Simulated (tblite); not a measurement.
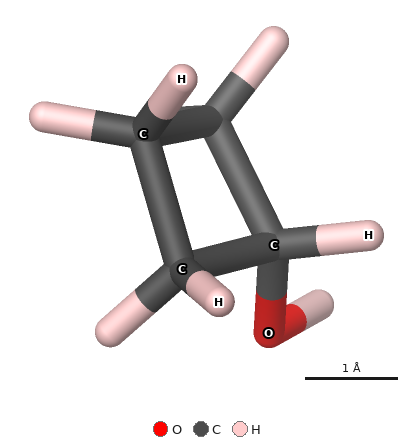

*The input geometry (stick view, seen at a tilt).*

Bond lengths as drawn: C–C 1.54 Å, C–H 1.09 to 1.10 Å, C–O 1.40 Å and H–O 0.96 Å.

## Frequency calculation of C₄H₈O

The run: frequency calculation of C₄H₈O (cyclobutanol). Method and program: GFN2-xTB harmonic vibrations, gas phase (tblite 0.8.0).

## Input
```
{"job": {"kind": "ir", "xc": "GFN2-xTB", "basis": "xTB"}, "charge": 0, "multiplicity": 1}
O      1.658179    -0.730237    -0.926552
C      0.738996    -0.458422     0.097095
C     -0.696070    -0.888976    -0.240463
C     -1.200789     0.485211     0.225089
C      0.247411     0.998167     0.240157
H      2.495905    -0.301691    -0.721330
H      1.091398    -0.872712     1.052030
H     -0.804138    -1.042711    -1.310935
H     -1.074693    -1.758363     0.290459
H     -1.880628     0.998200    -0.450618
H     -1.643362     0.454273     1.218334
H      0.491846     1.586658    -0.641922
H      0.567166     1.531575     1.133200
```

The first line tells a small driver script what to run in tblite; the rest is the geometry in Å.

Hardware: 1 CPU thread, shared host.

Launched with:
```bash
OMP_NUM_THREADS=1 python <driver script> task.json out
```

## Log
```
mode    cm-1     km/mol
  1     108.1      0.24
  2     278.4    149.53
  3     369.3     21.49
  4     433.9     10.00
  5     651.6      2.00
  6     803.3      3.63
  7     811.5      1.57
  8     925.2      4.55
  9     981.3      0.27
 10    1027.5     36.79
 11    1031.8      0.14
 12    1038.3      2.35
 13    1107.2     18.28
 14    1164.8     43.19
 15    1180.6     13.60
 16    1189.7      0.56
 17    1217.5     50.20
 18    1238.9      2.07
 19    1250.2     18.33
 20    1254.0      6.44
 21    1276.7     59.42
 22    1346.7     20.78
 23    1460.5      0.94
 24    1464.6      0.66
 25    1488.6      0.58
 26    2863.6     82.15
 27    3000.0     12.77
 28    3009.8     47.45
 29    3017.8     11.32
 30    3022.2     39.32
 31    3026.2     81.44
 32    3038.5     45.26
 33    3549.8      6.25
ZPE 296.843  H(298)-E 313.145  G(298)-E 223.153 kJ/mol  S 301.83 J/(mol K)
```

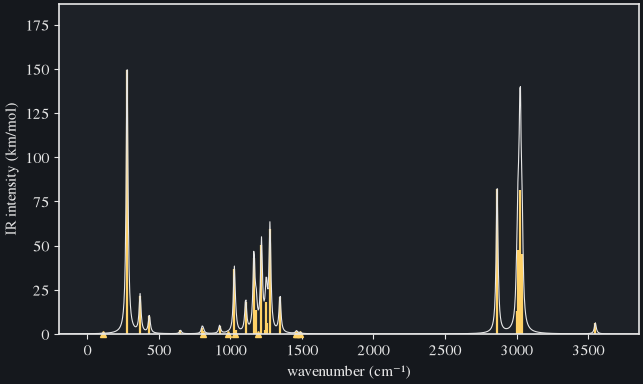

*Harmonic infrared spectrum, unscaled: sticks (degenerate modes added up, dark ones marked on the axis) with a Lorentzian envelope of 16 cm⁻¹ full width, scaled to the tallest stick.*

33 modes from 108 to 3550 cm⁻¹, none imaginary. The strongest line is at 278 cm⁻¹ (150 km/mol).

## Results in brief

- outcome: converged
- total energy: −454.0620 eV
- zero-point energy: 70.9470 kcal/mol
- peak memory: 0.19 GiB

Cost: the GFN2-xTB harmonic vibrations run behind this (13 atoms in its input) took 0.24 s (wall time) on one thread of Intel Xeon Platinum 8488C. The machine was shared with other jobs, which can slow a run.
